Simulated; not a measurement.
The U⁸⁴⁺ ion; electrons: 1s1 2s2 2p4 3p1 (high spin). Method: scalar-relativistic Kohn-Sham, PBE, spin-polarised, spherical densities, point nucleus; computed with the in-house radial solver.

```
Z 92
configuration 1s1 2s2 2p4 3p1 3s0 3d0 4p0 4f0
relativity scalar-relativistic
functional pbe,pbe
spin polarised
nucleus point
c 137.035999084
```

Wanted: the number of electrons inside radius r (solid) and the radial density 4πr²ρ (dashed).

The count levels off at 8 electrons. Half of them lie within 0.0488 bohr, 90 % within 0.113 bohr and 99 % within 0.205 bohr. The radial density has a minimum at 0.0163 bohr, where the count stands at 0.9; this parts the shells that the density resolves.

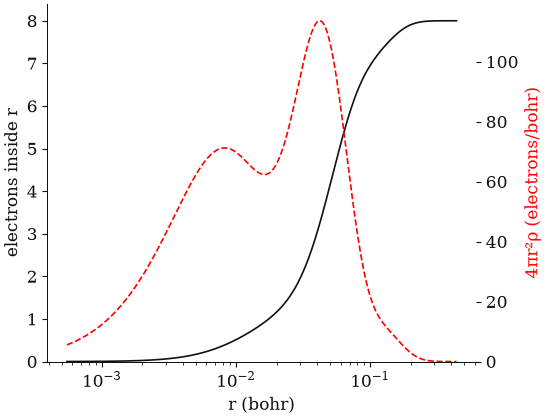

Time and hardware: the run behind this needed 0.12 s of wall time on one thread (processor not recorded).
